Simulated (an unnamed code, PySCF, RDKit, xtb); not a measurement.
# C5H12AlN: which of the isomers drawn lies lowest?, part 2 of 3

Which of a sample of isomers of C5H12AlN is the most stable in the gas at 298.15 K, and what are its properties? The sample is small against all isomers, and the most stable one of this formula need not be in it.

xtb, the unnamed code and PySCF; isolated molecules. The steps go on from the part before.

### Step 7. Are they minima? Harmonic frequencies

The lowest few in one piece go on as finalists. In this search the thermal terms come from GFN2-xTB at its own nearest minimum. The first, c898d:

Input file start.xyz:

```xyz
19
c898d
C     -2.096095     1.271910    -1.806411
C     -1.273881     1.335701    -0.521231
C     -1.006537     2.776428     0.011741
C      0.521974     2.827928     0.267672
C      0.151337     0.742870    -0.655438
Al     2.029637     0.689910     1.583891
N      0.938233     1.428383     0.362757
H     -3.109473     1.698838    -1.663430
H     -1.603023     1.843312    -2.621468
H     -2.221349     0.226843    -2.158183
H     -1.799348     0.760741     0.270920
H     -1.575664     2.964319     0.943622
H     -1.317803     3.547553    -0.722289
H      1.026001     3.322483    -0.598195
H      0.804474     3.397459     1.176061
H      2.246863    -0.890592     1.500760
H      2.690743     1.673631     2.655052
H      0.184640    -0.358676    -0.529962
H      0.543948     0.972236    -1.679256
```

On the command line:

```
$ xtb start.xyz --gfn 2 --ohess tight
```

The program printed (excerpt; [...] marks lines left out):

```text
[...]
         ::                     SUMMARY                     ::
         :::::::::::::::::::::::::::::::::::::::::::::::::::::
         :: total energy             -20.848575718627 Eh    ::
         :: gradient norm              0.000201250019 Eh/a0 ::
         :: HOMO-LUMO gap              3.801415729853 eV    ::
         ::.................................................::
         :: SCC energy               -21.115688270775 Eh    ::
         :: -> isotropic ES            0.035505792096 Eh    ::
         :: -> anisotropic ES          0.009810725396 Eh    ::
         :: -> anisotropic XC          0.007620873243 Eh    ::
         :: -> dispersion             -0.013252120440 Eh    ::
         :: repulsion energy           0.267112552148 Eh    ::
         :: add. restraining           0.000000000000 Eh    ::
         :: total charge              -0.000000000000 e     ::
         :::::::::::::::::::::::::::::::::::::::::::::::::::::
[...]
          | TOTAL ENERGY              -20.848575718628 Eh   |
          | TOTAL ENTHALPY            -20.683082297581 Eh   |
          | TOTAL FREE ENERGY         -20.725627608674 Eh   |
          | GRADIENT NORM               0.000201237506 Eh/α |
[...]
```

### Step 8. Thermal terms of the finalists

As xtb prints them, at 298.15 K, with its own treatment of low modes:

```
label                   SMILES     spin  lowest mode (cm⁻¹)  zero-point (kcal/mol)  G − E (kcal/mol)
c898d  C[C@@H]1CC[N]([AlH2])C1  singlet                 46i                   98.0              77.2
c991b      CC(C)CC#[N+][AlH3-]  singlet                 17i                   93.1              70.6
c390a        CCCCC#[N+][AlH3-]  singlet                  43                   93.3              70.6
```

c898d, c991b keep an imaginary mode, a small one that points to a nearly free motion; the harmonic terms are rough for it.

### Step 9. The final energy

Single points at CCSD(T)/def2-SVP + MP2/def2-TZVPP - MP2/def2-SVP on the refined geometries decide the order.

c898d, CCSD(T)/def2-SVP:

Input file input.yaml:

```yaml
crystal:
  periodic: [false, false, false]
  atoms:
    - {symbol: C, position_ang: [-2.096095, 1.271910, -1.806411]}
    - {symbol: C, position_ang: [-1.273881, 1.335701, -0.521231]}
    - {symbol: C, position_ang: [-1.006537, 2.776428, 0.011741]}
    - {symbol: C, position_ang: [0.521974, 2.827928, 0.267672]}
    - {symbol: C, position_ang: [0.151337, 0.742870, -0.655438]}
    - {symbol: Al, position_ang: [2.029637, 0.689910, 1.583891]}
    - {symbol: "N", position_ang: [0.938233, 1.428383, 0.362757]}
    - {symbol: H, position_ang: [-3.109473, 1.698838, -1.663430]}
    - {symbol: H, position_ang: [-1.603023, 1.843312, -2.621468]}
    - {symbol: H, position_ang: [-2.221349, 0.226843, -2.158183]}
    - {symbol: H, position_ang: [-1.799348, 0.760741, 0.270920]}
    - {symbol: H, position_ang: [-1.575664, 2.964319, 0.943622]}
    - {symbol: H, position_ang: [-1.317803, 3.547553, -0.722289]}
    - {symbol: H, position_ang: [1.026001, 3.322483, -0.598195]}
    - {symbol: H, position_ang: [0.804474, 3.397459, 1.176061]}
    - {symbol: H, position_ang: [2.246863, -0.890592, 1.500760]}
    - {symbol: H, position_ang: [2.690743, 1.673631, 2.655052]}
    - {symbol: H, position_ang: [0.184640, -0.358676, -0.529962]}
    - {symbol: H, position_ang: [0.543948, 0.972236, -1.679256]}
basis:
  gaussian: {orbitals: def2-SVP}
correlation: {method: ccsd_t, frozen_orbitals: {C: 1, H: 0, Al: 5, "N": 1}}
```

On the command line:

```
$ dft run input.yaml --threads 4 --pin off --max-ram 7830MiB --events-out events.jsonl --progress --plain --runs-dir runs
```

The program printed (excerpt; [...] marks lines left out):

```text
Warning: RAYON_NUM_THREADS=4 ignored (pool sized by the plan → 4); use --threads N
Functional definition: HF
  name "HF"
[...]
1662 factors; integrals over basis functions are off by at most 1.2e-3 eV
[...]
mean field -13400.11903429 eV, -492.4452915832 hartree, gradient 9.9e-7 eV, S^2 0.000000; 0 other end points of the search recorded, 0 dependent functions left out
11 core orbitals not correlated: weight in the atoms' cores, before any rotation towards them, 1.000 or more for the frozen orbitals, at most 0.000 for the correlated occupied ones
reference -13400.11903429 eV, -492.4452915832 hartree; 20, 20 occupied and 131, 131 virtual orbitals, 1662 factors
second order -25.68851172 eV of doubles, -0.00000000 eV of singles
cycle   1  -26.96219701 eV  change    -1.3e0 eV  update   1.2e-1
[...]
cycle   9  -27.86839909 eV  change   -1.3e-5 eV  update   3.1e-5
perturbative correction -0.90330932 eV, -0.0331960052 hartree
Total energy: -13428.89074270 eV, -493.5026323651 hartree
```

Wall time 45 s (4 threads of Arm Neoverse V2, shared host); peak memory 1.7 GiB.

### Step 10. c898d at MP2/def2-TZVPP

Changes to input.yaml since step 9:

```diff
@@ -23,3 +23,6 @@
 basis:
-  gaussian: {orbitals: def2-SVP}
-correlation: {method: ccsd_t, frozen_orbitals: {C: 1, H: 0, Al: 5, "N": 1}}
+  gaussian:
+    orbitals: def2-TZVPP
+correlation:
+  method: mp2
+  frozen_orbitals: {C: 1, H: 0, Al: 5, "N": 1}
```

On the command line:

```
$ dft run input.yaml --threads 4 --pin off --max-ram 7830MiB --events-out events.jsonl --progress --plain --runs-dir runs
```

The program printed (excerpt; [...] marks lines left out):

```text
Warning: RAYON_NUM_THREADS=4 ignored (pool sized by the plan → 4); use --threads N
Functional definition: HF
  name "HF"
[...]
2320 factors; integrals over basis functions are off by at most 1.1e-3 eV
[...]
mean field -13409.78924496 eV, -492.8006652705 hartree, gradient 9.6e-6 eV, S^2 0.000000; 0 other end points of the search recorded, 0 dependent functions left out
11 core orbitals not correlated: weight in the atoms' cores, before any rotation towards them, 1.000 or more for the frozen orbitals, at most 0.000 for the correlated occupied ones
reference -13409.78924496 eV, -492.8006652705 hartree; 20, 20 occupied and 365, 365 virtual orbitals, 2320 factors
second order -31.41133935 eV of doubles, -0.00000000 eV of singles
Total energy: -13441.20058430 eV, -493.9550107001 hartree
```

Run time: 12 s. Hardware: 4 threads of Arm Neoverse V2, shared host; peak memory 1.7 GiB.

### Step 11. c991b at CCSD(T)/def2-SVP

Input file input.yaml:

```yaml
crystal:
  periodic: [false, false, false]
  atoms:
    - symbol: C
      position_ang: [-1.699463, 0.164630, -0.627179]
    - symbol: C
      position_ang: [-1.317298, 1.401279, -1.446784]
    - symbol: C
      position_ang: [-1.867719, 2.694407, -0.836805]
    - symbol: C
      position_ang: [0.221443, 1.486248, -1.654721]
    - symbol: C
      position_ang: [0.949304, 1.644397, -0.405018]
    - symbol: Al
      position_ang: [2.330246, 2.001059, 2.447466]
    - symbol: "N"
      position_ang: [1.484118, 1.772291, 0.623827]
    - symbol: H
      position_ang: [-2.800666, 0.081305, -0.539885]
    - symbol: H
      position_ang: [-1.288189, 0.221446, 0.402640]
    - symbol: H
      position_ang: [-1.325211, -0.769837, -1.092262]
    - symbol: H
      position_ang: [-1.732980, 1.288488, -2.471934]
    - symbol: H
      position_ang: [-2.971364, 2.646027, -0.754195]
    - symbol: H
      position_ang: [-1.613067, 3.581201, -1.451909]
    - symbol: H
      position_ang: [-1.465224, 2.860943, 0.184569]
    - symbol: H
      position_ang: [0.603403, 0.570185, -2.154560]
    - symbol: H
      position_ang: [0.484451, 2.345529, -2.308511]
    - symbol: H
      position_ang: [1.984185, 0.554196, 3.076175]
    - symbol: H
      position_ang: [3.860576, 2.283393, 2.022080]
    - symbol: H
      position_ang: [1.457471, 3.256917, 2.968744]
basis:
  gaussian: {orbitals: def2-SVP}
correlation: {method: ccsd_t, frozen_orbitals: {C: 1, H: 0, Al: 5, "N": 1}}
```

On the command line:

```
$ dft run input.yaml --threads 4 --pin off --max-ram 7830MiB --events-out events.jsonl --progress --plain --runs-dir runs
```

The program printed (excerpt; [...] marks lines left out):

```text
Warning: RAYON_NUM_THREADS=4 ignored (pool sized by the plan → 4); use --threads N
Functional definition: HF
  name "HF"
[...]
1658 factors; integrals over basis functions are off by at most 1.3e-3 eV
[...]
mean field -13399.71596566 eV, -492.4304790843 hartree, gradient 1.0e-6 eV, S^2 0.000000; 0 other end points of the search recorded, 0 dependent functions left out
11 core orbitals not correlated: weight in the atoms' cores, before any rotation towards them, 1.000 or more for the frozen orbitals, at most 0.000 for the correlated occupied ones
reference -13399.71596566 eV, -492.4304790843 hartree; 20, 20 occupied and 131, 131 virtual orbitals, 1658 factors
second order -25.62922466 eV of doubles, -0.00000000 eV of singles
cycle   1  -26.73040431 eV  change    -1.1e0 eV  update   1.3e-1
[...]
cycle   9  -27.76155859 eV  change    6.6e-6 eV  update   2.1e-5
perturbative correction -0.93642420 eV, -0.0344129547 hartree
Total energy: -13428.41394845 eV, -493.4851104996 hartree
```

Wall time 45 s (4 threads of Arm Neoverse V2, shared host); peak memory 1.7 GiB.

### Step 12. The ranking

Energies in kcal/mol from c898d; G adds the thermal terms to the CCSD(T)/def2-SVP + MP2/def2-TZVPP - MP2/def2-SVP energy. The columns left of the relaxed level are at the tight-binding geometries.

```
label                   SMILES     spin  GFN2-xTB  HF/STO-3G  r2SCAN-D4/def2-SVP  PBE-D3(BJ)/def2-SVP  HF/def2-SVP  MP2/def2-SVP  CCSD(T)/def2-SVP + MP2/def2-TZVPP - MP2/def2-SVP    G  share at equilibrium     T1
c898d  C[C@@H]1CC[N]([AlH2])C1  singlet       0.0        0.0                 0.0                  0.0          0.0           0.0                                               0.0  0.0               100.0 %  0.012
c991b      CC(C)CC#[N+][AlH3-]  singlet      18.9       39.6                 8.3                 17.8          9.3          10.7                                              14.0  7.5               < 0.1 %  0.011
c390a        CCCCC#[N+][AlH3-]  singlet      21.5       41.3                11.5                 19.3          9.6          12.9                                              16.0  9.4               < 0.1 %  0.011
```

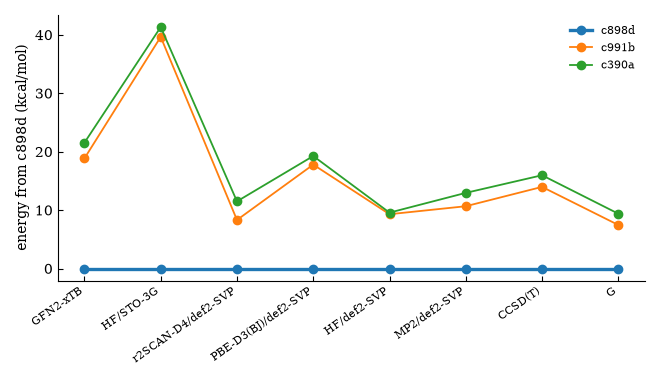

The finalists at each level, measured from c898d.

Lowest found: c898d, `C[C@@H]1CC[N]([AlH2])C1`, a singlet. Some bond lengths: C1–C2 1.527 Å, C2–C3 1.559 Å, C3–C4 1.551 Å, C2–C5 1.549 Å, C4–N7 1.463 Å, C5–N7 1.458 Å, Al6–N7 1.797 Å, C1–H8 1.109 Å, C1–H9 1.111 Å, C1–H10 1.110 Å, C2–H11 1.111 Å, C3–H12 1.108 Å, C3–H13 1.109 Å, C4–H14 1.117 Å, C4–H15 1.109 Å, Al6–H16 1.598 Å. Some angles: C1–C2–C3 114.7°, C1–C2–C5 114.0°, C3–C2–C5 103.0°, C2–C3–C4 104.8°, C3–C4–N7 105.0°, C2–C5–N7 104.8°, C4–N7–C5 104.5°, C4–N7–Al6 127.6°, C5–N7–Al6 127.5°, C1–C2–H11 108.9°.

```xyz
19

C    -2.0961    1.2719   -1.8064
C    -1.2739    1.3357   -0.5212
C    -1.0065    2.7764    0.0117
C     0.5220    2.8279    0.2677
C     0.1513    0.7429   -0.6554
Al    2.0296    0.6899    1.5839
N     0.9382    1.4284    0.3628
H    -3.1095    1.6988   -1.6634
H    -1.6030    1.8433   -2.6215
H    -2.2213    0.2268   -2.1582
H    -1.7993    0.7607    0.2709
H    -1.5757    2.9643    0.9436
H    -1.3178    3.5476   -0.7223
H     1.0260    3.3225   -0.5982
H     0.8045    3.3975    1.1761
H     2.2469   -0.8906    1.5008
H     2.6907    1.6736    2.6551
H     0.1846   -0.3587   -0.5300
H     0.5439    0.9722   -1.6793
```

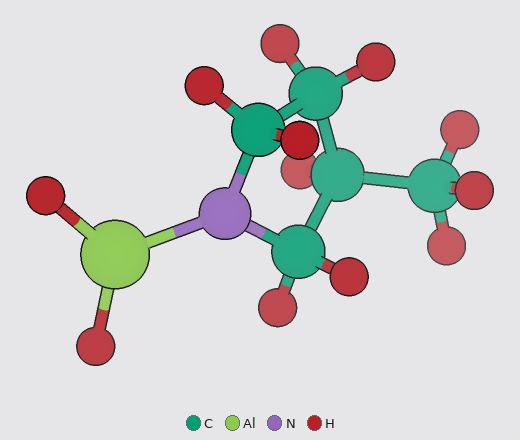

The lowest structure found, seen from a chosen angle (carbon teal, aluminium green, nitrogen purple, hydrogen red).

### Step 13. Density, orbitals and dipole (PBE0/def2-SVPD)

Input file input.yaml:

```yaml
crystal:
  periodic: [false, false, false]
  atoms:
    - symbol: C
      position_ang: [-2.096095, 1.271910, -1.806411]
    - symbol: C
      position_ang: [-1.273881, 1.335701, -0.521231]
    - symbol: C
      position_ang: [-1.006537, 2.776428, 0.011741]
    - symbol: C
      position_ang: [0.521974, 2.827928, 0.267672]
    - symbol: C
      position_ang: [0.151337, 0.742870, -0.655438]
    - symbol: Al
      position_ang: [2.029637, 0.689910, 1.583891]
    - symbol: "N"
      position_ang: [0.938233, 1.428383, 0.362757]
    - symbol: H
      position_ang: [-3.109473, 1.698838, -1.663430]
    - symbol: H
      position_ang: [-1.603023, 1.843312, -2.621468]
    - symbol: H
      position_ang: [-2.221349, 0.226843, -2.158183]
    - symbol: H
      position_ang: [-1.799348, 0.760741, 0.270920]
    - symbol: H
      position_ang: [-1.575664, 2.964319, 0.943622]
    - symbol: H
      position_ang: [-1.317803, 3.547553, -0.722289]
    - symbol: H
      position_ang: [1.026001, 3.322483, -0.598195]
    - symbol: H
      position_ang: [0.804474, 3.397459, 1.176061]
    - symbol: H
      position_ang: [2.246863, -0.890592, 1.500760]
    - symbol: H
      position_ang: [2.690743, 1.673631, 2.655052]
    - symbol: H
      position_ang: [0.184640, -0.358676, -0.529962]
    - symbol: H
      position_ang: [0.543948, 0.972236, -1.679256]
basis:
  gaussian: {orbitals: def2-SVPD}
hamiltonian: {xc: pbe0}
output: {forces: true, orbitals: {seedname: orbitals}}
```

On the command line:

```
$ dft run input.yaml --threads 4 --pin off --max-ram 7830MiB --events-out events.jsonl --progress --plain --runs-dir runs
```

The program printed (excerpt; [...] marks lines left out):

```text
Warning: RAYON_NUM_THREADS=4 ignored (pool sized by the plan → 4); use --threads N
Functional definition: PBE0
  name "PBE0"
[...]
2033 factors; their error is unknown
[...]
mean field -13450.23364558 eV, -494.2869695794 hartree, gradient 4.2e-5 eV, S^2 0.000000; 0 other end points of the search recorded, 0 dependent functions left out
[...]
reference -13450.23369540 eV, -494.2869714100 hartree; 31, 31 occupied and 209, 209 virtual orbitals, 2033 factors
[...]
Atom 14 at     0.804474     3.397459     1.176061 Å, force    -0.107040    -0.175029    -0.262962 eV/Å
Atom 15 at     2.246863    -0.890592     1.500760 Å, force    -0.004607     0.153315     0.029382 eV/Å
Atom 16 at     2.690743     1.673631     2.655052 Å, force    -0.051387    -0.117084    -0.092021 eV/Å
Atom 17 at     0.184640    -0.358676    -0.529962 Å, force    -0.028354     0.328213    -0.021234 eV/Å
Atom 18 at     0.543948     0.972236    -1.679256 Å, force    -0.106826    -0.062409     0.301672 eV/Å
Dipole moment:    -0.180258     0.079036    -0.120783 e Å
```

Wall time 7.8 s (4 threads of Arm Neoverse V2, shared host); peak memory 0.9 GiB.

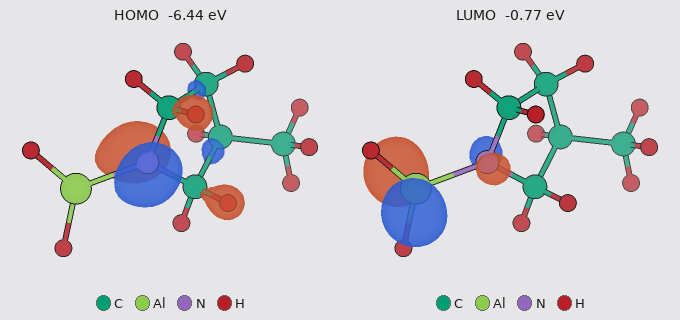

Frontier orbitals of this run, surfaces at ±0.2 Å^-3/2.

(Part 2 of 3 ends here.)
